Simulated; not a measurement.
A series of calculations on C₂H₈AlF

**1. Relaxation**

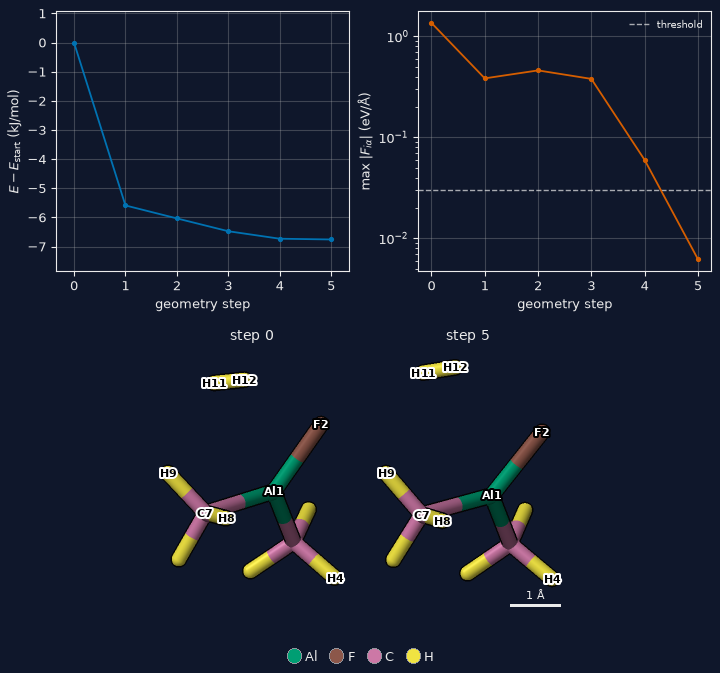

First and last geometry of a relaxation of C2H8AlF, with the history of the run. The picture is a stick view, seen from a free direction.

The run was meant to prepare an end point of a later path (reaction) calculation, from a guessed geometry; whether the relaxed structure still is that end point isn't judged here.

Level of theory: RKS PBE0/6-31G*. Settings: no spin polarisation; force threshold 0.03 eV/Å; at most 50 steps.

> What do the curves and the structures tell?

It converged. The atom that moves furthest after the best rigid fit is an H atom (0.29 Å). Largest moves by element: H 0.29 Å, F 0.20 Å, Al 0.10 Å, C 0.04 Å. Some distances before and after: H–H 0.709 → 0.745 Å, Al–F 1.682 → 1.669 Å. The energy falls by 6.75 kJ/mol in 5 geometry steps. The largest force component goes from 1.4 to 0.0062 eV/Å.

| step | E − E(0), kJ/mol | largest force component, eV/Å |
| --- | --- | --- |
| 0 | 0.00 | 1.3618 |
| 1 | -5.59 | 0.3844 |
| 2 | -6.03 | 0.4610 |
| 3 | -6.47 | 0.3799 |
| 4 | -6.73 | 0.0598 |
| 5 | -6.75 | 0.0062 |

**2. Relaxation**

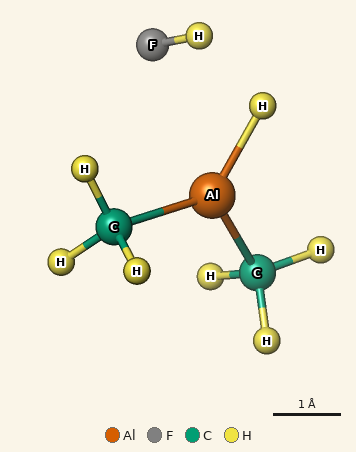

Starting structure of C₂H₈AlF. Style: ball-and-stick. Shown from a free direction.

The run was meant to prepare an end point of a later path (reaction) calculation, from a guessed geometry; whether the relaxed structure still is that end point isn't judged here.

Theory: RKS PBE0/6-31G*.

Input file:
```yaml
crystal:
  periodic: [false, false, false]
  atoms:
    - { symbol: Al, position_ang: [0.027506, 0.703698, -0.453163] }
    - { symbol: F, position_ang: [-0.049736, 0.116115, 2.36364] }
    - { symbol: C, position_ang: [1.741982, 0.01008, -1.090389] }
    - { symbol: H, position_ang: [1.731994, -1.080271, -1.209401] }
    - { symbol: H, position_ang: [1.981813, 0.43271, -2.076692] }
    - { symbol: H, position_ang: [2.570474, 0.271585, -0.422529] }
    - { symbol: C, position_ang: [-1.708115, 0.028018, -1.048762] }
    - { symbol: H, position_ang: [-1.901729, -0.969997, -0.632919] }
    - { symbol: H, position_ang: [-2.537001, 0.676694, -0.745245] }
    - { symbol: H, position_ang: [-1.7472, -0.077895, -2.14096] }
    - { symbol: H, position_ang: [0.050455, 1.955692, 0.510781] }
    - { symbol: H, position_ang: [-0.014643, 1.016471, 2.115339] }
basis:
  gaussian: { orbitals: "6-31G*" }
hamiltonian:
  xc: pbe0
relax:
  f_tol: 0.03
  max_steps: 50
```

Launched with:
```bash
dft run input.yaml --threads 1 --pin off --max-ram 2048MiB --backend cpu --events-out ev --progress --plain --runs-dir out
```

**What does the optimiser find from here?**

H12 moves most after the best rigid fit: 1.35 Å. Largest moves by element: H 1.35 Å, F 1.10 Å, Al 1.04 Å, C 0.24 Å. Among the contacts that change: F2–H12 0.935 → 2.770 Å, Al1–F2 2.878 → 1.668 Å, Al1–H11 1.580 → 2.769 Å, H11–H12 1.860 → 0.746 Å. New bonds form, among them: Al1–F2 (2.88 → 1.67 Å), H11–H12 (1.86 → 0.75 Å). Bonds break, among them: Al1–H11 (1.58 → 2.77 Å), F2–H12 (0.93 → 2.77 Å). Bond angles that change, for instance: C3–Al1–C7 123.8° → 126.4°, Al1–C3–H5 110.3° → 112.5°. Among other motions, groups turn about Al1–C3 by about 70°. Over 21 geometry steps the energy falls by 41.6 kcal/mol. Largest force component: 0.53 eV/Å at the start, 0.01 eV/Å at the end.

Final geometry:

```xyz
12

Al    0.0052   -0.2505   -0.0417
F     0.0025   -0.6518    1.5776
C     1.7524   -0.1463   -0.9108
H     2.2190   -1.1383   -0.9689
H     1.6908    0.2462   -1.9323
H     2.4451    0.4902   -0.3468
C    -1.7337   -0.0271   -0.9041
H    -2.1049   -0.9867   -1.2881
H    -2.4917    0.3508   -0.2085
H    -1.6837    0.6589   -1.7582
H     0.0178    2.4329    0.6409
H     0.0269    2.1047    1.3105
```

After the run, drawn alike:

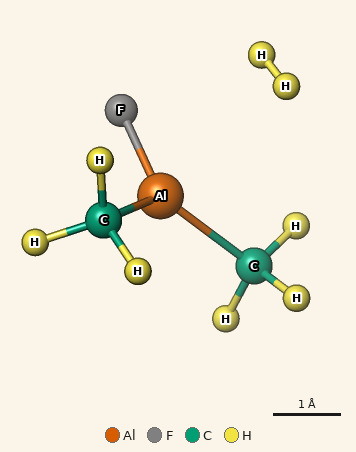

**3. Path**

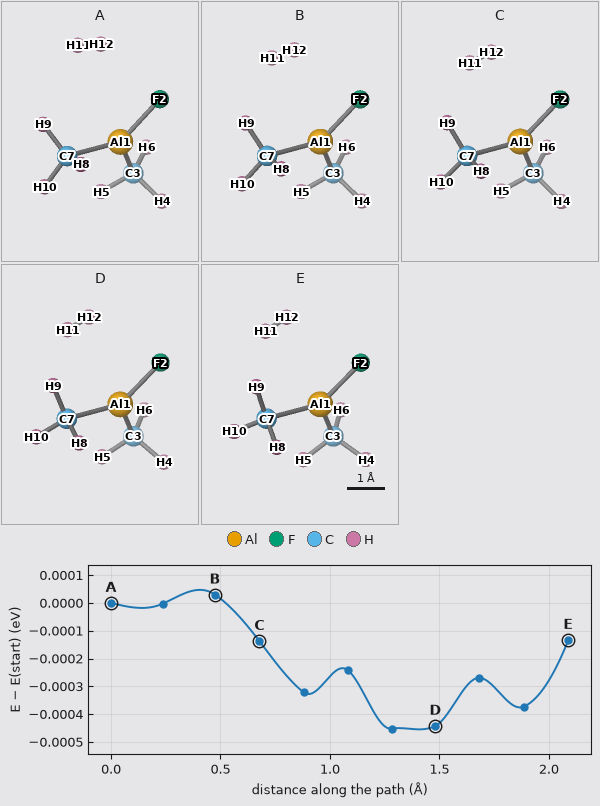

NEB run on C2H8AlF, made up at the start of C2H6AlF and H$_{2}$. Images are numbered from 0 (start) to 10 (end). Frames A to E are images 0, 2, 3, 7, 10. The picture is a ball-and-stick view, seen from a free direction.

Method: RKS PBE0/6-31G* in the program. Run with 9 movable images; climbing image; force threshold 0.05 eV/Å; iteration limit 60; starting path through a guess of the saddle point.

Read off the barrier and say what moves.

The two ends have the same energy, and the highest point, image 2, lies 0.000 eV above the start. No bond forms or breaks between the ends. The band converged in 24 iterations. The largest component of the band force went from 3.2 to 0.029 eV/Å. The climbing image converged on the top of the path. Its vibrational analysis gives no imaginary modes over 30i cm⁻¹, so it isn't confirmed as a transition state. So low a barrier is close to what the force threshold can resolve.

Limits of the set-up: the start holds two separate molecules, 2.6 Å apart at their closest, whose relative position is a soft coordinate and is computed without a dispersion correction.

Wall-clock times: PBE0/6-31G* relaxation (2 runs, 12 atoms), 25 to 81 s each; PBE0/6-31G* vibrational analysis, 3 min; PBE0/6-31G* path search (12 atoms), 12 min. They ran on one thread of Arm Neoverse V1. This isn't a like-for-like benchmark. The hosts were shared, so the times are rough. The program was a development build.
